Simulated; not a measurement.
# SmBiH3: one candidate of a structure search

Aim: relax a trial structure of SmBiH3 and see where it ends.

Method: DFT PBE, scalar-relativistic, plane waves, PAW; 4f electrons in the core of a trivalent norm-conserving potential.

## Step 1: The system as given

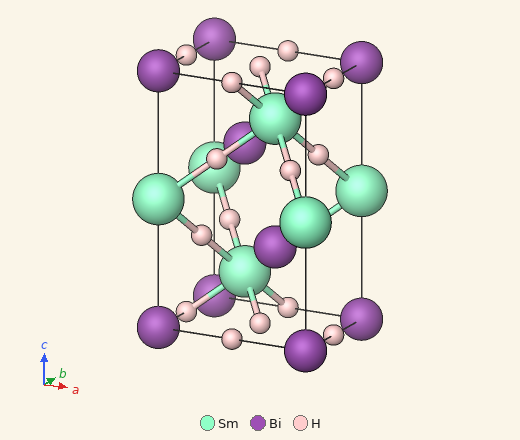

The starting structure, seen slightly off an axis (samarium green, bismuth purple, hydrogen pink). Atoms on the faces are drawn again on the opposite ones. The cell drawn here is the conventional one.

Coordinates:

```
Sm Bi H
1.0
     2.94028    1.69757    2.42591
    -2.94028    1.69757    2.42591
     0.00000   -3.39514    2.42591
Sm Bi H
1 1 3
Cartesian
  0.0000 0.0000 3.6389
  0.0000 0.0000 0.0000
  -1.4701 -0.8488 2.4259
  1.4701 -0.8488 2.4259
  0.0000 1.6976 2.4259
```

The cell is invented: species swapped into a database cell of FeBiO3 (R-3m, No. 166), with Sm on the Fe sites and H on the O sites. The dimensions are guesses.

## Step 2: The guess as it stands, on a coarse mesh

input.yaml

```yaml
crystal:
  lattice:
    - [2.94027971, 1.69757128, 2.42591434]
    - [-2.94027971, 1.69757128, 2.42591434]
    - [0.0, -3.39514256, 2.42591434]
  atoms:
    - { symbol: Sm, position: [0.5, 0.5, 0.5] }
    - { symbol: Bi, position: [0.0, 0.0, 0.0] }
    - { symbol: H, position: [0.0, 0.5, 0.5] }
    - { symbol: H, position: [0.5, 0.0, 0.5] }
    - { symbol: H, position: [0.5, 0.5, 0.0] }
basis:
  ecutwfc: 690
kpoints:
  mp_grid: { grid: [6, 6, 6] }
hamiltonian:
  xc: pbe
  pseudopotentials:
    kind: paw
    paw: { Sm: "pseudopotentials/pbe/nc/lanthanide_3plus/Sm.nc.paw" }
scf:
  occupations: { method: gaussian, width: 0.1 }
  lower_state_search: "off"
output:
  forces: true
  stress: true
  eigenvalues: true
```

The run is started by

```sh
> dft run input.yaml --threads 1 --pin off --max-ram 2560MiB --backend cpu --events-out ev --progress --plain --runs-dir out
```

Standard output, cut to the lines that bear on the results:

```text
[...]
SCF converged after 8 iterations
Free energy (F): -13534.160146 eV
[...]
E sigma→0 (E₀):  -13534.148497 eV
Entropy (-TS):   -0.023299 eV (-4.660 meV/atom)
Fermi energy:    9.736010 eV
[...]
--- Forces (eV/Å), atoms counted from 1 ---
  atom   1  Sm     0.00000000     0.00000000     0.00000000
  atom   2  Bi     0.00000000     0.00000000     0.00000000
  atom   3  H     -0.00000000     0.00000000    -0.00000000
  atom   4  H      0.00000000     0.00000000     0.00000000
  atom   5  H     -0.00000000     0.00000000     0.00000000
[...]
--- Stress (GPa, compression-positive) ---
        3.732969       0.000000       0.000000
        0.000000       3.732969       0.000000
        0.000000       0.000000       3.800326
  P = ⅓ Tr σ = 3.7554 GPa (37.554 kbar)
--- Band table (eV; the first three rows and the last of 32) ---
  k-point 0: bands = ["-30.5528", "-13.0750", "-13.0750", "-13.0612", "-13.0586", "-13.0586", "-10.0106", "-10.0106", "-10.0086", "-1.7687", "5.2412", "5.2412", "6.4640", "9.8807", "9.8807", "9.9060", "13.3915", "13.3915", "13.4318", "17.6240"]
[...]
```

Run time: 7.5 s. Hardware: 1 thread of Intel Xeon at 2.70GHz, shared host; peak memory 0.4 GiB.

From the probe: pressure 3.8 GPa, largest force 0.00 eV/Å, gap on this mesh none (metal). The relaxation goes to the converged mesh at once.

## Step 3: Full relaxation

Changes to input.yaml since step 2:

```diff
@@ -14,3 +14,3 @@
 kpoints:
-  mp_grid: { grid: [6, 6, 6] }
+  mp_grid: { grid: [12, 12, 12] }
 hamiltonian:
@@ -22,3 +22,2 @@
   occupations: { method: gaussian, width: 0.1 }
-  lower_state_search: "off"
 output:
@@ -27 +26,10 @@
   eigenvalues: true
+  write_density: true
+  write_potential: true
+  elf: true
+  volumetric_format: npy
+relax:
+  adjacent_minimum: "off"
+  f_tol: 0.01
+  max_steps: 80
+  cell: { stress_tol: 0.05 }
```

The run is started by

```sh
> dft run input.yaml --threads 1 --pin off --max-ram 2560MiB --backend cpu --events-out ev --progress --plain --runs-dir out
```

Standard output:

```text
Warning: RAYON_NUM_THREADS=1 ignored (pool sized by the plan → 1); use --threads N
Sm: read from a norm-conserving record beside PAW files; such a site has no one-centre terms, and under a hybrid no exact exchange with its core (scaled_semilocal), whatever hamiltonian.pseudopotentials.frozen_core_exchange says
Engine: dft, x86_64-unknown-linux-gnu
Pseudopotentials: kind: paw
Pseudopotential: Sm, nc, valence charge 11, recommended cutoff 680.284656 eV (normal), <dir>
Pseudopotential: Bi, paw, valence charge 15, recommended cutoff 420 eV (normal), Bi.paw
Pseudopotential: H, paw, valence charge 1, recommended cutoff 420 eV (normal), H.paw
Functional definition: PBE
  parameter kappa = 0.804
  parameter beta = 0.06672455060314922
  exchange = pbe_x(kappa = kappa, mu = beta*pi^2/3)
  correlation = pbe_c(beta = beta)
Crystal: 5 atoms, lattice volume = 72.651 Å³
Basis set: ecut = 690 eV, 2957 PW (Γ), exchange–correlation on 72×72×72 points (8 copies of the dense FFT grid, shifted against one another)
Bands: 20, of which v1, the nominal top of the filled ones, is band 15 counted from 1 (14 counted from 0)
Symmetry: 12 space group operations
Space group: R-3m (ITA 166), of the structure as read, at distance tolerance 4.2e-5 Å
k-points: 189 of 1728
Non-local potential: Sm, projectors of the file, l = 0: 2, l = 1: 2, l = 2: 2, l = 3: 1
Non-local potential: Bi, projectors of the file, l = 0: 2, l = 1: 2, l = 2: 2, l = 3: 2
Non-local potential: H, projectors of the file, l = 0: 2, l = 1: 1
PAW form: soft (Blöchl's): semilocal exchange-correlation on the pseudo side does not see the compensation charge
PAW one-centre angular grid: Bi, 590 points (default); XC on 64 Gauss nodes
PAW one-centre angular grid: H, 110 points (default); XC on 64 Gauss nodes
Initial density: superposition of atomic densities (chi_scale 0.1, normalization cell, long waves kept (reshape's long-wave potential 0.00 eV rms))
Initial wavefunctions: pseudopotential atomic-orbital guess
Functional: x = pbe(κ = 0.804, μ = 0.2195149727645171), c = pbe(β = 0.06672455060314922)
SCF iter   1: F=—  HF=-13537.639640 eV  |F-HF|=—  |Δ(HF+E_count)|=         —  Δρ=7.97e-2  dr2=1.00e1  ethr=3.10e-3  ⟨swp⟩=6.3  Hψ=20169  notcnv=0
preconditioner: auto → Kerker (q_TF=auto, 2.341 Å⁻¹)  [metal: Δε(μ)=0.012 eV  Ē_g=16.687 eV  σ=0.100 eV  W_gap=0.07  n_scr=18 (ndim 8)  ℏωp=22.6 eV  f_vac=0.000  D(μ)=2.50/eV (n_scr^D=18)]
SCF iter   2: F=—  HF=-13535.310486 eV  |F-HF|=—  |Δ(HF+E_count)|=    2.33e0  Δρ=4.28e-2  dr2=3.42e0  ethr=3.10e-3  ⟨swp⟩=3.3  Hψ=8873  notcnv=0  defer=149
SCF iter   3: F=—  HF=-13534.207745 eV  |F-HF|=—  |Δ(HF+E_count)|=    1.10e0  Δρ=1.01e-2  dr2=3.66e-2  ethr=3.10e-3  ⟨swp⟩=3.9  Hψ=8402  notcnv=0  defer=148
SCF iter   4: F=—  HF=-13534.205525 eV  |F-HF|=—  |Δ(HF+E_count)|=   2.22e-3  Δρ=1.85e-3  dr2=5.43e-3  ethr=1.26e-4  ⟨swp⟩=2.4  Hψ=7294  notcnv=0  defer=145
SCF iter   5: F=—  HF=-13534.204981 eV  |F-HF|=—  |Δ(HF+E_count)|=   5.43e-4  Δρ=3.77e-4  dr2=1.23e-4  ethr=1.87e-5  ⟨swp⟩=2.2  Hψ=5044  notcnv=0  defer=145
SCF iter   6: F=—  HF=-13534.205060 eV  |F-HF|=—  |Δ(HF+E_count)|=   7.85e-5  Δρ=7.25e-5  dr2=4.67e-6  ethr=4.25e-7  ⟨swp⟩=2.3  Hψ=5761  notcnv=0  defer=145
SCF iter   7: F=—  HF=-13534.205068 eV  |F-HF|=—  |Δ(HF+E_count)|=   8.25e-6  Δρ=1.68e-5  dr2=1.67e-7  ethr=1.61e-8  ⟨swp⟩=2.3  Hψ=6160  notcnv=0  defer=145
SCF iter   8: F=-13534.205068 eV  HF=-13534.205068 eV  |F-HF|=1.64e-8  |Δ(HF+E_count)|=   1.77e-8  Δρ=4.53e-6  dr2=2.56e-8  ethr=3.45e-10  ⟨swp⟩=17.2  Hψ=34861  notcnv=0
SCF 1 converged in 8 iterations: F = -13534.205068 eV  dr2 = 2.56e-8
relax step   1: F+E_penalty+E_count = -13534.20506813 eV  Δ(F+E_penalty+E_count) = +0.000e0 eV  max|allowed force component| = 5.406e-29 eV/Å  Δτ_max = 0.0000 Å  P = +3.735 GPa  Ω = 72.651 Å³  (8 SCF iters, dr2 threshold 1.00e-7 eV, accepted)
Crystal: 5 atoms, lattice volume = 82.523 Å³
Basis set: ecut = 690 eV, 3407 PW (Γ), exchange–correlation on 72×72×72 points (8 copies of the dense FFT grid, shifted against one another)
Initial density: handed on by an earlier stage of this run
Initial wavefunctions: those handed on with the density
iter 1 solved again at ethr=1.34e-3 eV; its pass at ethr=3.10e-3 eV (dr2=3.89e-1 eV) is discarded
SCF iter   1: F=—  HF=-13534.317379 eV  |F-HF|=—  |Δ(HF+E_count)|=         —  Δρ=1.34e-2  dr2=3.94e-1  ethr=1.34e-3  ⟨swp⟩=1.0  Hψ=27898  notcnv=0
preconditioner: auto → Kerker (q_TF=auto, 2.292 Å⁻¹)  [metal: Δε(μ)=0.004 eV  Ē_g=7.161 eV  σ=0.100 eV  W_gap=0.02  n_scr=18 (ndim 8)  ℏωp=13.6 eV  f_vac=0.000  D(μ)=3.32/eV (n_scr^D=26)]
SCF iter   2: F=—  HF=-13534.236988 eV  |F-HF|=—  |Δ(HF+E_count)|=   8.04e-2  Δρ=5.72e-3  dr2=9.24e-2  ethr=1.34e-3  ⟨swp⟩=1.9  Hψ=5205  notcnv=0  defer=1
SCF iter   3: F=—  HF=-13534.212430 eV  |F-HF|=—  |Δ(HF+E_count)|=   2.46e-2  Δρ=1.34e-3  dr2=3.38e-3  ethr=3.19e-4  ⟨swp⟩=1.9  Hψ=5369  notcnv=0  defer=7
SCF iter   4: F=—  HF=-13534.211947 eV  |F-HF|=—  |Δ(HF+E_count)|=   4.83e-4  Δρ=3.26e-4  dr2=1.24e-4  ethr=1.17e-5  ⟨swp⟩=2.2  Hψ=6844  notcnv=0  defer=7
SCF iter   5: F=—  HF=-13534.211969 eV  |F-HF|=—  |Δ(HF+E_count)|=   2.18e-5  Δρ=1.05e-4  dr2=1.38e-5  ethr=4.27e-7  ⟨swp⟩=2.1  Hψ=5447  notcnv=0  defer=7
SCF iter   6: F=-13534.211975 eV  HF=-13534.211975 eV  |F-HF|=2.68e-7  |Δ(HF+E_count)|=   5.69e-6  Δρ=2.31e-5  dr2=4.68e-7  ethr=1.72e-9  ⟨swp⟩=14.5  Hψ=37850  notcnv=0
the search or the solves at the SCF's close seem to have found levels that the self-consistency loop had missed (the run counts 1). By its estimate they hold under 1e-12 electrons; where the run keeps them, the occupations were computed again with them
SCF 2 converged in 6 iterations: F = -13534.211975 eV  dr2 = 4.68e-7
relax step   2: F+E_penalty+E_count = -13534.21197450 eV  Δ(F+E_penalty+E_count) = -6.906e-3 eV  max|allowed force component| = 2.676e-29 eV/Å  Δτ_max = 0.0000 Å  P = -2.832 GPa  Ω = 82.523 Å³  energy of the carried Pulay correction = -1.875e-4 eV  (6 SCF iters, dr2 threshold 5.00e-7 eV, accepted)
Crystal: 5 atoms, lattice volume = 77.955 Å³
Basis set: ecut = 690 eV, 3203 PW (Γ), exchange–correlation on 72×72×72 points (8 copies of the dense FFT grid, shifted against one another)
iter 1 solved again at ethr=1.99e-4 eV; its pass at ethr=3.10e-3 eV (dr2=5.77e-2 eV) is discarded
SCF iter   1: F=—  HF=-13534.275249 eV  |F-HF|=—  |Δ(HF+E_count)|=         —  Δρ=5.33e-3  dr2=5.79e-2  ethr=1.99e-4  ⟨swp⟩=1.7  Hψ=23951  notcnv=0
preconditioner: auto → Kerker (q_TF=auto, 2.314 Å⁻¹)  [metal: Δε(μ)=0.009 eV  Ē_g=7.296 eV  σ=0.100 eV  W_gap=0.05  n_scr=18 (ndim 8)  ℏωp=13.9 eV  f_vac=0.000  D(μ)=3.39/eV (n_scr^D=26)]
SCF iter   2: F=—  HF=-13534.263051 eV  |F-HF|=—  |Δ(HF+E_count)|=   1.22e-2  Δρ=2.55e-3  dr2=1.63e-2  ethr=1.99e-4  ⟨swp⟩=1.5  Hψ=3959  notcnv=0
SCF iter   3: F=—  HF=-13534.258330 eV  |F-HF|=—  |Δ(HF+E_count)|=   4.72e-3  Δρ=5.14e-4  dr2=2.78e-4  ethr=5.63e-5  ⟨swp⟩=2.1  Hψ=5382  notcnv=0
SCF iter   4: F=—  HF=-13534.258291 eV  |F-HF|=—  |Δ(HF+E_count)|=   3.89e-5  Δρ=1.03e-4  dr2=1.21e-5  ethr=9.59e-7  ⟨swp⟩=2.1  Hψ=5897  notcnv=0
SCF iter   5: F=—  HF=-13534.258295 eV  |F-HF|=—  |Δ(HF+E_count)|=   3.83e-6  Δρ=3.52e-5  dr2=1.35e-6  ethr=4.16e-8  ⟨swp⟩=2.5  Hψ=5798  notcnv=0
SCF iter   6: F=-13534.258295 eV  HF=-13534.258295 eV  |F-HF|=4.44e-10  |Δ(HF+E_count)|=   5.53e-7  Δρ=5.70e-6  dr2=2.80e-8  ethr=1.72e-9  ⟨swp⟩=13.4  Hψ=34017  notcnv=0
SCF 3 converged in 6 iterations: F = -13534.258295 eV  dr2 = 2.80e-8
  Residual-converged pass: ⟨swp⟩=1.0  Hψ=4540  notcnv=0  max |occ|·‖R‖ = 7.1e-9 eV (tolerance 1.0e-8 eV)  dr2=2.80e-8  dr2_onsite=9.62e-10  max |Δocc| = 1.3e-9
relax step   3: F+E_penalty+E_count = -13534.25829508 eV  Δ(F+E_penalty+E_count) = -4.632e-2 eV  max|allowed force component| = 3.340e-30 eV/Å  Δτ_max = 0.0000 Å  P = -0.291 GPa  Ω = 77.955 Å³  energy of the carried Pulay correction = -1.038e-4 eV  (6 SCF iters, dr2 threshold 5.00e-7 eV, accepted)
[... 10 lines left out ...]
relax step   4: F+E_penalty+E_count = -13534.25872937 eV  Δ(F+E_penalty+E_count) = -4.343e-4 eV  max|allowed force component| = 8.040e-29 eV/Å  Δτ_max = 0.0000 Å  P = +0.028 GPa  Ω = 77.464 Å³  energy of the carried Pulay correction = -9.445e-5 eV  (4 SCF iters, dr2 threshold 2.75e-7 eV, accepted)
[... 10 lines left out ...]
relax step   5: F+E_penalty+E_count = -13534.25890677 eV  Δ(F+E_penalty+E_count) = -1.774e-4 eV  max|allowed force component| = 2.649e-29 eV/Å  Δτ_max = 0.0000 Å  P = +0.035 GPa  Ω = 77.464 Å³  stress off target by 5.39e-2 GPa  SCF on the basis re-selected at this cell (its energy is not comparable with the rows above)  (5 SCF iters)
[... 11 lines left out ...]
relax step   6: F+E_penalty+E_count = -13534.25892541 eV  Δ(F+E_penalty+E_count) = -1.864e-5 eV  max|allowed force component| = 2.314e-30 eV/Å  Δτ_max = 0.0000 Å  P = +0.005 GPa  Ω = 77.509 Å³  energy of the carried Pulay correction = -7.616e-7 eV  (4 SCF iters, dr2 threshold 7.27e-9 eV, accepted)
[... 10 lines left out ...]
relax step   7: F+E_penalty+E_count = -13534.25895857 eV  Δ(F+E_penalty+E_count) = -3.316e-5 eV  max|allowed force component| = 1.584e-28 eV/Å  Δτ_max = 0.0000 Å  P = -0.026 GPa  Ω = 77.556 Å³  energy of the carried Pulay correction = -1.567e-6 eV  (6 SCF iters, accepted)
[... 10 lines left out ...]
relax step   8: F+E_penalty+E_count = -13534.25897642 eV  Δ(F+E_penalty+E_count) = -1.785e-5 eV  max|allowed force component| = 2.690e-29 eV/Å  Δτ_max = 0.0000 Å  P = -0.021 GPa  Ω = 77.548 Å³  energy of the carried Pulay correction = -1.449e-6 eV  (6 SCF iters, accepted)
iter 1 solved again at ethr=1.34e-7 eV; its pass at ethr=3.10e-3 eV (dr2=3.87e-5 eV) is discarded
SCF iter   1: F=—  HF=-13534.258951 eV  |F-HF|=—  |Δ(HF+E_count)|=         —  Δρ=4.25e-5  dr2=1.77e-8  ethr=1.34e-7  ⟨swp⟩=5.0  Hψ=32893  notcnv=0
eigensolver tolerance schedule: the retry pair's looser diagonalisation over-reported the residual by 2191.01 of it (diagonalisation noise at 0.10 of the residual, at the tolerance the schedule requests for it); recorded, not acted on — ethr = c·dr2/N_el stays at c = 1.0e-1
SCF iter   2: F=—  HF=-13534.258973 eV  |F-HF|=—  |Δ(HF+E_count)|=   2.16e-5  Δρ=2.14e-5  dr2=4.49e-9  ethr=6.10e-11  ⟨swp⟩=3.4  Hψ=8146  notcnv=0
SCF iter   3: F=-13534.258978 eV  HF=-13534.258978 eV  |F-HF|=4.17e-10  |Δ(HF+E_count)|=   5.31e-6  Δρ=2.96e-7  dr2=2.76e-11  ethr=1.00e-12  ⟨swp⟩=8.4  Hψ=27081  notcnv=0
SCF 9 converged in 3 iterations: F = -13534.258978 eV  dr2 = 2.76e-11
relax step   9: F+E_penalty+E_count = -13534.25897803 eV  Δ(F+E_penalty+E_count) = -1.610e-6 eV  max|allowed force component| = 5.389e-29 eV/Å  Δτ_max = 0.0000 Å  P = -0.021 GPa  Ω = 77.548 Å³  stress off target by 2.57e-2 GPa  SCF on the basis re-selected at this cell (its energy is not comparable with the rows above)  (3 SCF iters)
basis re-selected at this cell: Δ(F+E_penalty+E_count) = -1.610e-6 eV, ΔP = +0.000 GPa vs the last step (what re-selecting the basis moved, of the pressure what is left beyond the Pulay correction that the steps carried, after the strain that the cell walked since its last selection, with what the two solves' SCF thresholds leave and, on support functions, any second-order correction that the steps lacked; it is no measure of the basis error at this ecutwfc). This SCF's stress stands 2.57e-2 GPa from its target on what of the cell is left free (relax.cell.stress_tol is 5.00e-2 GPa) and its largest allowed force component is 5.39e-29 eV/Å (relax.f_tol is 1.00e-2 eV/Å): within both
SCF converged after 3 iterations
Free energy (F): -13534.258978 eV
Harris-Foulkes:  -13534.258978 eV  (|F-HF|=4.17e-10)
Internal energy: -13534.241441 eV  (E = F + TS)
E sigma→0 (E₀):  -13534.250210 eV
Entropy (-TS):   -0.017537 eV (-3.507 meV/atom)
Fermi energy:    8.932609 eV
--- Per-component energies (eV) ---
  E_band       = -216.979362
  E_kinetic    = 601.240496
  E_local      = -2027.480838  (includes V_loc(G=0)·N_el)
  E_nonlocal   = 597.156463
  E_hartree    = 632.908527
  E_xc         = -449.532547
  E_vxc        = -365.449646  (∫ρ·V_xc dr)
  E_paw        = -10664.782814  (= ΣΔE_a)
  E_vpaw       = -288.262761  (= ΣTr[D̂ρ^β])
  E_aug_tail   = 0.000028  (compensation charges beyond the density's cutoff)
  E_ewald      = -2223.750757
  E_smearing   = -0.017537  (= −TS)
  E_closure    = 0.000000  (closes the sum)
  Σ components = -13534.258978   (vs F -13534.258978, Δ=0.00e0)
--- Forces (eV/Å), atoms counted from 1 ---
  atom   1  Sm     0.00000000     0.00000000    -0.00000000
  atom   2  Bi    -0.00000000     0.00000000     0.00000000
  atom   3  H      0.00000000     0.00000000     0.00000000
  atom   4  H      0.00000000     0.00000000    -0.00000000
  atom   5  H     -0.00000000     0.00000000    -0.00000000
  max |Σ_I F_I| component: 6.71e-29 eV/Å
--- Stress (GPa, compression-positive) ---
       -0.019128       0.000000       0.000000
        0.000000      -0.019128      -0.000000
        0.000000      -0.000000      -0.025685
  P = ⅓ Tr σ = -0.0213 GPa (-0.213 kbar)
--- Band table (eV; the first three rows and the last of 189) ---
  k-point 0: bands = ["-31.6045", "-13.8840", "-13.8840", "-13.8732", "-13.8730", "-13.8730", "-11.0264", "-11.0264", "-11.0263", "-2.3620", "4.6417", "4.6417", "5.4685", "9.0135", "9.0135", "9.0157", "12.4108", "12.4108", "12.4137", "16.6094"]
  k-point 1: bands = ["-31.6041", "-13.8839", "-13.8828", "-13.8736", "-13.8735", "-13.8730", "-11.0416", "-11.0253", "-11.0252", "-2.3207", "4.6473", "4.6509", "5.3681", "8.9771", "8.9789", "9.1902", "12.4203", "12.4617", "12.4629", "16.1600"]
  k-point 2: bands = ["-31.6030", "-13.8837", "-13.8798", "-13.8750", "-13.8749", "-13.8729", "-11.0827", "-11.0223", "-11.0222", "-2.2036", "4.4023", "4.6762", "5.4434", "8.8794", "8.8820", "9.5952", "12.4439", "12.6172", "12.6178", "15.4388"]
  k-point 188: bands = ["-31.5866", "-13.8896", "-13.8895", "-13.8895", "-13.8570", "-13.8570", "-11.1958", "-11.1955", "-11.1955", "-0.9940", "6.1502", "6.1509", "6.1509", "6.8315", "6.8353", "6.8353", "12.8805", "12.8805", "13.7517", "14.4842"]
--- Relaxed structure (7 steps of the walk, 7 accepted, 2 SCFs on fresh bases) ---
  F+E_penalty+E_count = -13534.25897803 eV   max|allowed force component| = 5.389e-29 eV/Å   (the final SCF, on the basis selected at the relaxed cell)
  cell:  # Å, volume = 77.5483 Å³
    - [3.014555378828315, 1.7404543594535613, 2.463401887474941]
    - [-3.014555378828315, 1.7404543594535613, 2.463401887474941]
    - [5.526473479958556e-34, -3.4809087189071226, 2.463401887474941]
  atoms:
    - { symbol: Sm, position: [0.5000000000000001, 0.5000000000000001, 0.5000000000000001] }
    - { symbol: Bi, position: [4.085177641494948e-34, -1.3111981011205426e-34, 9.759694256621037e-34] }
    - { symbol: H, position: [5.551115123125783e-17, 0.5, 0.5] }
    - { symbol: H, position: [0.5, 5.551115123125783e-17, 0.5] }
    - { symbol: H, position: [0.5, 0.5, 5.551115123125783e-17] }
```

Run time: 5.4 min. Hardware: 1 thread of Intel Xeon at 2.70GHz, shared host; peak memory 0.78 GiB.

Step by step:

```
step  E - E(step 1) (eV/cell)  largest force component (eV/Å)  pressure (GPa)  volume (Å³)
   1                   0.0000                          0.0000            3.73        72.65
   2                  -0.0069                          0.0000           -2.83        82.52
   3                  -0.0532                          0.0000           -0.29        77.96
   4                  -0.0537                          0.0000            0.03        77.46
   5                  -0.0538                          0.0000            0.03        77.46
   6                  -0.0539                          0.0000            0.01        77.51
   7                  -0.0539                          0.0000           -0.03        77.56
   8                  -0.0539                          0.0000           -0.02        77.55
   9                  -0.0539                          0.0000           -0.02        77.55
```

Step 1 is the start. Steps 5, 9 each repeat the geometry before them on a plane-wave basis chosen anew, so the energy can jump there without any move.

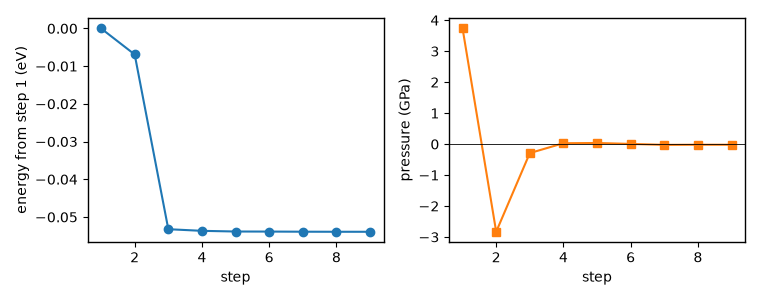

Energy and pressure along the relaxation.

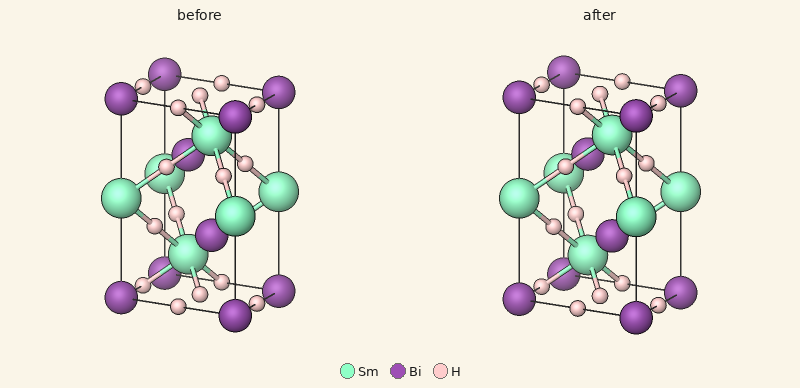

Before and after, at one scale.

Lengths and angles in the start's conventional setting:

|  | before | after | change |
| --- | --- | --- | --- |
| a (Å) | 5.881 | 6.029 | +2.5 % |
| b (Å) | 5.881 | 6.029 | +2.5 % |
| c (Å) | 7.278 | 7.390 | +1.5 % |
| volume (Å³/atom) | 14.53 | 15.51 | +6.7 % |
| shortest distance (Å) | 2.086 | 2.132 | +2.2 % |
| space group (0.01 Å) | R-3m | Pm-3m | changed |

Forces and stress were held to the start's 12 operations: a distortion of lower symmetry was not tested.

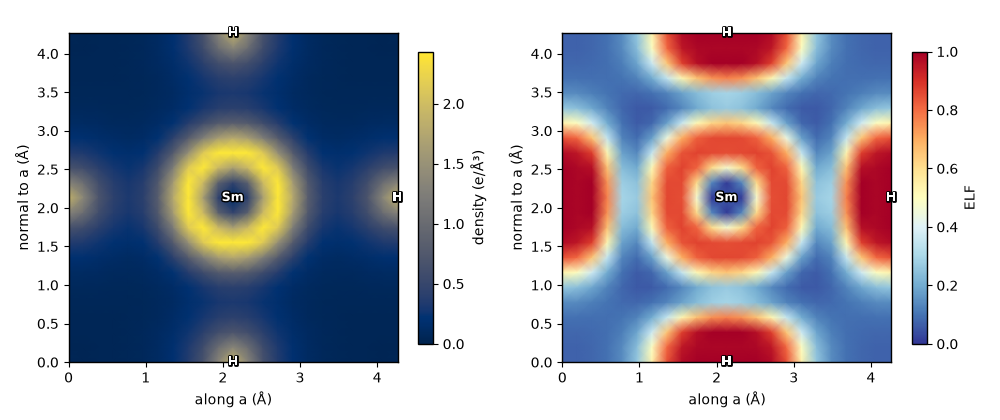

Density (left) and ELF (right) in a lattice plane of the grid's cell (edges 4.26 and 4.26 Å, at 0.500 of the third edge), which holds Sm and H. Only atoms in the plane are labelled. Both are smooth fields of the valence electrons: close to the nuclei they are not physical.

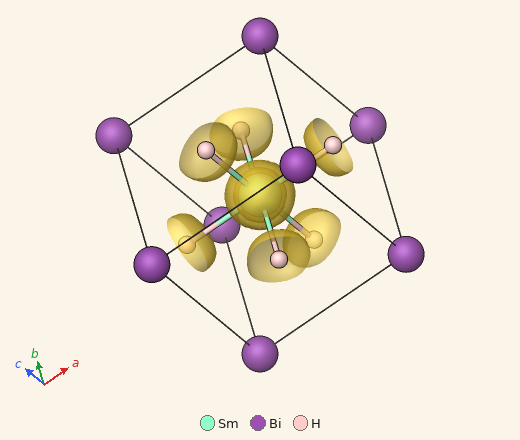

Surface of ELF = 0.85, drawn in one cell.

Outside the cores ELF peaks at 1.00 at H.

[end of part 1 of 2]
